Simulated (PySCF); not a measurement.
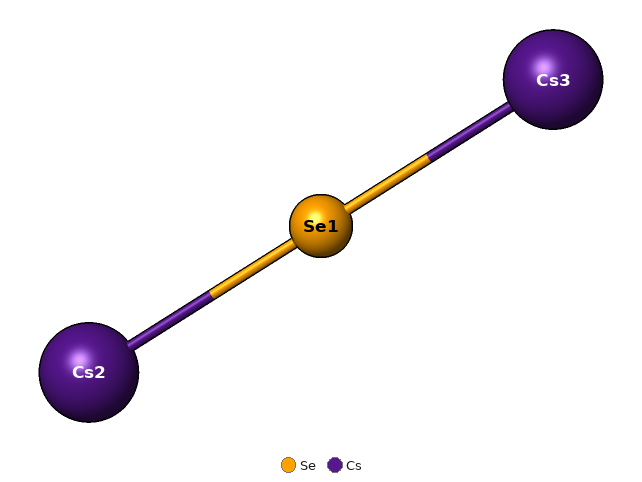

Harmonic vibrations computed with RKS-based PBE0, Se def2-TZVP, Cs def2-TZVP with ECP46; scalar-relativistic core potentials; density fitting (PySCF 2.14.0) at a stationary point of the same level.

Q: Minimum or transition state?

A: A minimum: no imaginary frequency, and the lowest mode lies at 44 cm⁻¹.

Q: List the wavenumbers.

A: 4 modes: 44, 44, 97, 188 cm⁻¹.

Timing: the PySCF run behind this (3 atoms in its input) took 44 s of wall time on 2 threads of Arm Neoverse N1. The host was shared with other jobs, which can slow a run.
